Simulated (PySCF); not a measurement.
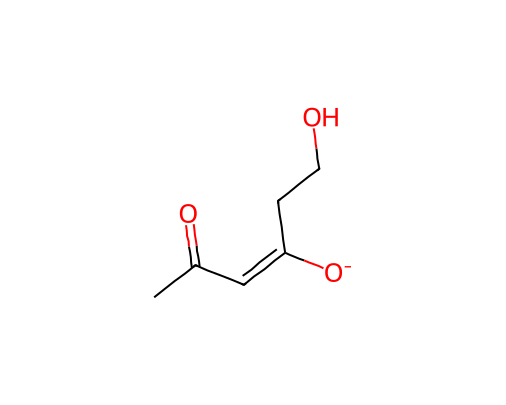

The species has charge −1 and is a spin singlet.

Write the SMILES.

CC(=O)/C=C(/[O-])CCO

Give the formula, hydrogens included.

C6H9O3, charge -1.

An optimisation with PBE0-D3(BJ)/def2-SVP gave a structure of which point group?

C1. Other conformers may differ.

More results for the same structure follow; atom numbers are the same in all pictures, views and colours differ. The geometry was computed by an optimisation with PBE0-D3(BJ)/def2-SVP. No frequency run is at hand to confirm it as a minimum.

### Levels of theory compared

No frequency run is at hand to confirm it as a minimum. Program: PySCF 2.14.0.

Compare HOMO energy (eV) at these levels: B3LYP/def2-SVPD; B3LYP/def2-SVPD in acetonitrile (IEF-PCM); B3LYP/def2-SVPD in methanol (IEF-PCM); PBE0/pcSseg-1 in acetonitrile (IEF-PCM); PBE0/pcSseg-1 in methanol (IEF-PCM).

| level | HOMO energy (eV) |
| --- | --- |
| B3LYP/def2-SVPD | −1.50 |
| B3LYP/def2-SVPD in acetonitrile (IEF-PCM) | −5.46 |
| B3LYP/def2-SVPD in methanol (IEF-PCM) | −5.45 |
| PBE0/pcSseg-1 in acetonitrile (IEF-PCM) | −5.53 |
| PBE0/pcSseg-1 in methanol (IEF-PCM) | −5.52 |

### Quadrupole coupling

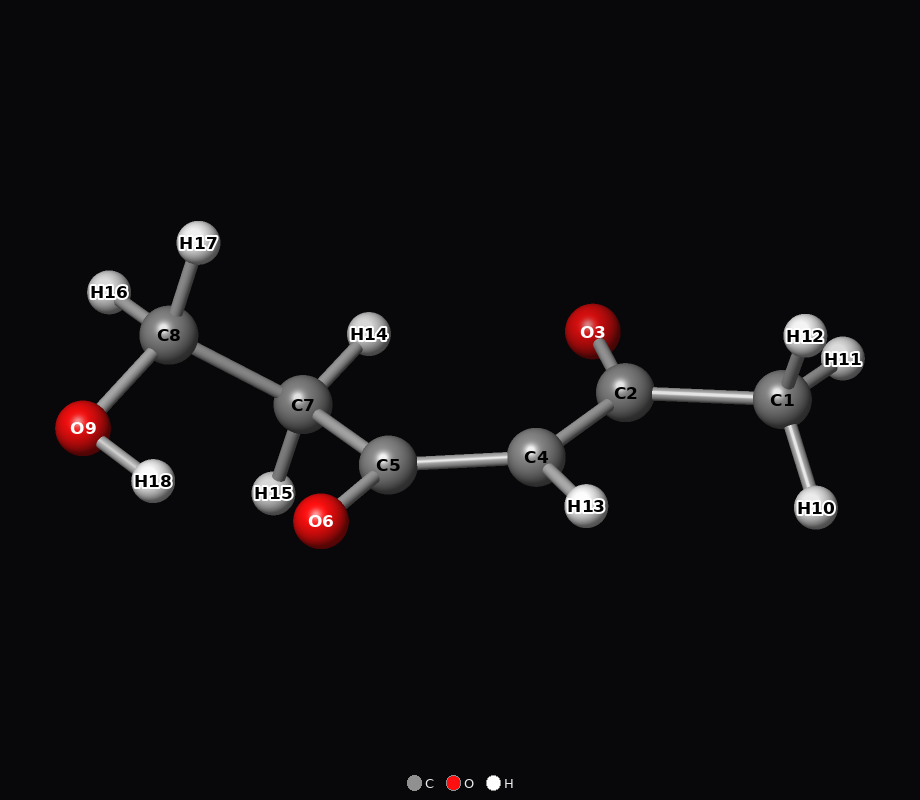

No frequency run is at hand to confirm it as a minimum. Electric field gradients from the ground-state density, PBE0/pcSseg-1 in acetonitrile (IEF-PCM) (PySCF 2.14.0), non-relativistic apart from any core potentials.

Give the largest field-gradient component, the quadrupole coupling constant and the asymmetry for 17O at O3 (Q = −25.6 mb), 17O at O6 (Q = −25.6 mb), 17O at O9 (Q = −25.6 mb), 2H at H10 (Q = 2.86 mb), 2H at H11 (Q = 2.86 mb).

```csv
atom,V_zz (a.u.),e²qQ/h (MHz),η
O3,−1.649,9.92,0.17
O6,−1.424,8.57,0.46
O9,−1.754,10.55,0.95
H10,0.291,0.195,0.01
H11,0.296,0.199,0.00
```

### NMR shielding

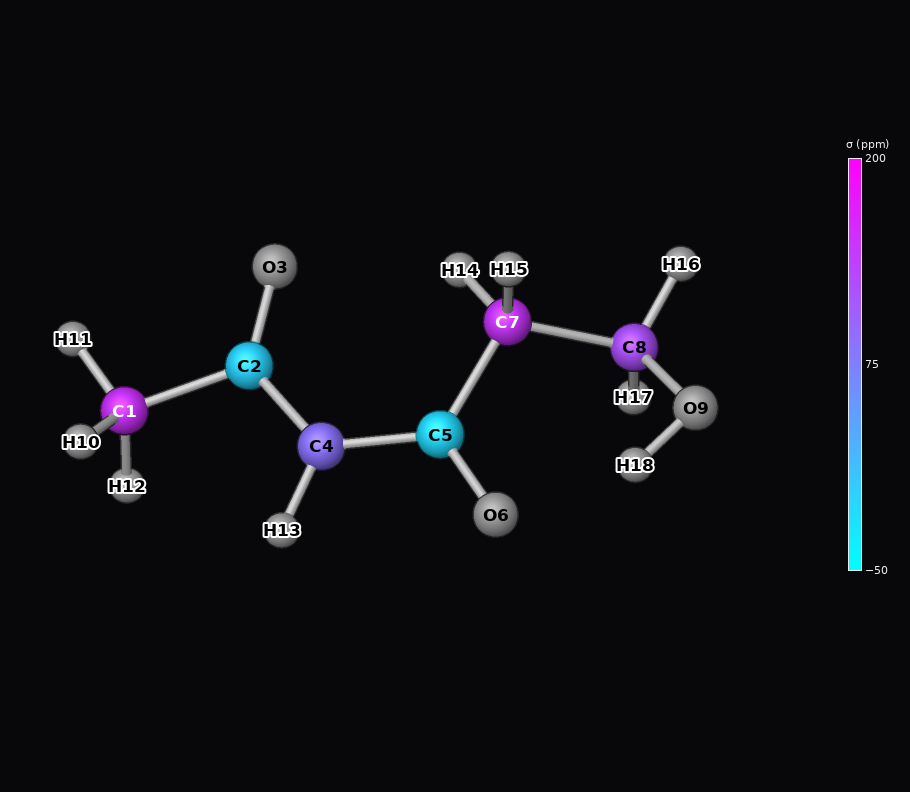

Atoms are coloured by their isotropic NMR shieldings (C only, the others grey). No frequency run is at hand to confirm it as a minimum. Level of theory: GIAO PBE0/pcSseg-1 NMR shielding, non-relativistic, IEF-PCM methanol (PySCF 2.14.0).

Which C atom is the most shielded (lowest chemical shift)?

C1 (150.4 ppm).

Which C atom is the least shielded (highest chemical shift)?

C5 (−15.0 ppm).

How wide is the range of C shifts?

165.4 ppm.

List the isotropic NMR shieldings of the C atoms.

```tsv
atom	σ (ppm)
C1	150.4
C2	−8.5
C4	87.3
C5	−15.0
C7	147.5
C8	120.5
```

Wall-clock times with 18 atoms in the input: PBE0/pcSseg-1 NMR shielding (2 runs), 24 to 25 s each; TDDFT B3LYP/def2-SVPD (3 runs), 43 to 63 s each; PBE0-D3(BJ)/def2-SVP geometry optimisation, 2.6 min. They ran on one thread of Arm Neoverse V2. Each time covers all that its run computed. The hosts were shared with other jobs, which can slow a run.
